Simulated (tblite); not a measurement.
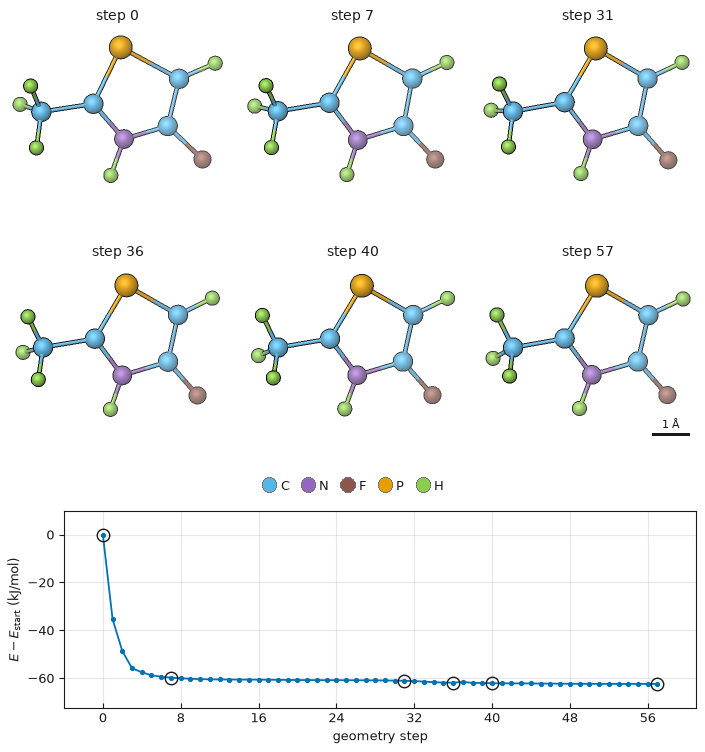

Frames of a relaxation of C$_{4}$H$_{5}$FNP, marked on the history of the run. The picture is a ball-and-stick view, seen at a tilt.

All numbers below come from tblite 0.8.0, GFN2-xTB geometry optimisation, gas phase. 

### Describe the path.

The energy falls by 62.4 kJ/mol in 57 geometry steps. An H atom moves most after the best rigid fit: 0.51 Å. By element the largest moves are H 0.51 Å, P 0.24 Å, F 0.22 Å, C 0.10 Å, N 0.10 Å. Some distances before and after: C–P 1.930 → 1.766 Å, H–N 1.076 → 1.010 Å, C–N 1.295 → 1.352 Å, C–F 1.399 → 1.342 Å. Bond angles that change, for instance: H–C–H 115.9° → 108.1°, F–C–C 120.8° → 127.9°, C–C–P 122.8° → 128.2°. Among other motions, torsion angles change about C–C by about 30°. From step 0 to 7: the P atom moves most (0.12 Å), energy −59.8 kJ/mol. From step 7 to 31: an H atom moves most (0.13 Å), energy −1.30 kJ/mol. From step 31 to 36: H atoms move most (0.18 Å), energy −0.79 kJ/mol. From step 36 to 40: H atoms move most (0.09 Å), energy −0.21 kJ/mol. From step 40 to 57: H atoms move most (0.09 Å), energy −0.30 kJ/mol.
